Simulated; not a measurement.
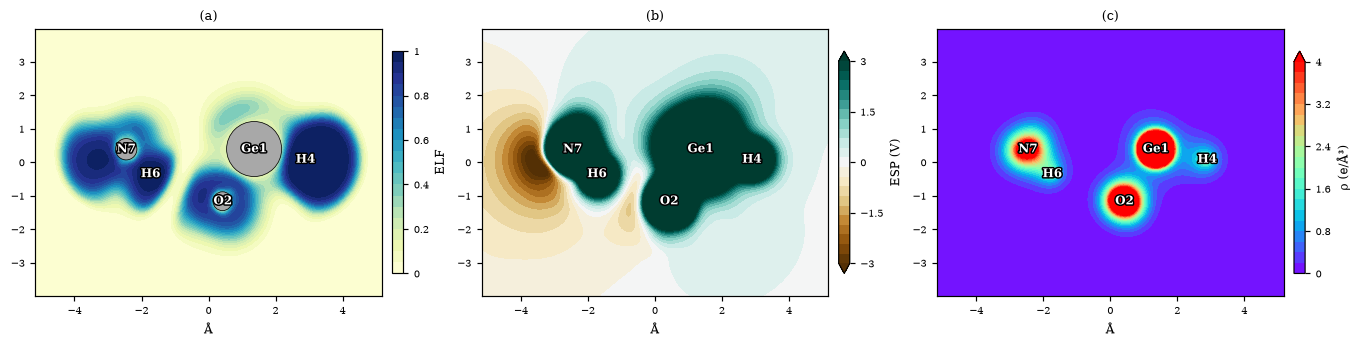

Figure 1: GeH4O···NH3. (a) ELF; (b) electrostatic potential; (c) electron density on the plane of atoms O2, Ge1 and H4. Grey discs cover the atomic cores in the ELF map.

Method: RKS revPBE/def2-SVP.

The calculation's input:

```
crystal:
  periodic: [false, false, false]
  atoms:
    - { symbol: Ge, position_ang: [-0.646101, 0.786823, -0.777579] }
    - { symbol: O, position_ang: [-0.167453, 1.263424, 0.940689] }
    - { symbol: H, position_ang: [-0.194347, -0.575222, -1.348527] }
    - { symbol: H, position_ang: [-2.207695, 0.809118, -0.804764] }
    - { symbol: H, position_ang: [-0.050748, 1.939275, -1.625959] }
    - { symbol: H, position_ang: [1.177364, -0.550722, 1.110242] }
    - { symbol: "N", position_ang: [1.170729, -1.472068, 0.66654] }
    - { symbol: H, position_ang: [-0.825778, 0.903864, 1.564133] }
    - { symbol: H, position_ang: [0.189865, -1.746532, 0.552212] }
    - { symbol: H, position_ang: [1.554165, -1.35806, -0.277088] }
basis:
  gaussian: { orbitals: def2-SVP }
hamiltonian:
  xc: revpbe
relax:
  f_tol: 0.03
  max_steps: 50
output:
  orbitals: {}
```

Launched as:

```sh
dft run input.yaml --threads 2 --pin off --max-ram 3072MiB --backend cpu --events-out ev --progress --plain --runs-dir out
```

The fields are those of the relaxed geometry.

Q: Interpret the plot.

A: The section cuts through Ge, O, H and N sites. O2···H6 (2.30 Å): the density falls to about 0.1 e/Å³ on the way; the ELF dips to about 0.05 between them (a closed-shell contact with the geometry of a hydrogen bond). Ge–O (1.82 Å): ρ at the midpoint is about 0.87 e/Å³; the ELF peaks at about 0.85 in the valence shell of O, 0.6 Å from its nucleus, and is about 0.35 at the midpoint. N–H (1.03 Å): ρ is about 2.7 e/Å³ halfway; the ELF climbs to about 1 towards the hydrogen, as it does in any bond to H: an ordinary covalent bond to hydrogen. Ge–H (1.56 Å): the density is about 1 e/Å³ at the midpoint; the ELF climbs to about 1 towards the hydrogen. The ELF also peaks beside N7, away from the bonds: lone-pair regions. Outside the dense part of the complex the potential is most negative (−3.5 V) near N7.

The revPBE/def2-SVP relaxation behind this (10 atoms in its input) took 30 s of wall time on 2 threads of Intel Xeon at 2.6 GHz (Ice Lake), with a peak memory of 0.15 GiB. The host was shared, so the time is rough. The program was a development build.
